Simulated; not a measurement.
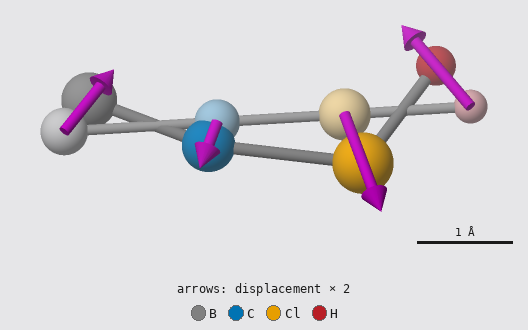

This is a relaxation of CHBCl (multiplicity 2). The starting structure is drawn faded, the final one solid; purple arrows show the displacements, 2 times their true length. The two geometries are superimposed by the best rigid fit.

Style: ball-and-stick. Shown from a free direction.

It is one of the separated reactants of a reaction.

These are results of an electronic-structure code, UKS PBE-D4/def2-SVP, not measurements. (force threshold 0.03 eV/Å; at most 250 steps)

> Describe the change and its energy.

Over 16 accepted moves (17 points after the start) the energy falls by 6.195 eV. Largest force component: 23 eV/Å at the start, 0.019 eV/Å at the end. The line search rejected the trial step at point 2 of the run. The Cl atom moves most after the best rigid fit: 0.63 Å. Largest moves by element: Cl 0.63 Å, H 0.61 Å, B 0.45 Å, C 0.28 Å. Among the contacts that change: C–Cl 1.345 → 1.644 Å, B–C 1.615 → 1.356 Å, Cl–H 1.330 → 1.422 Å. Bond angles that change, for instance: C–Cl–H 179.8° → 114.3°, B–C–Cl 179.8° → 165.7°. Cost: 30 s on 2 threads of Intel Xeon 6975P-C (shared host).
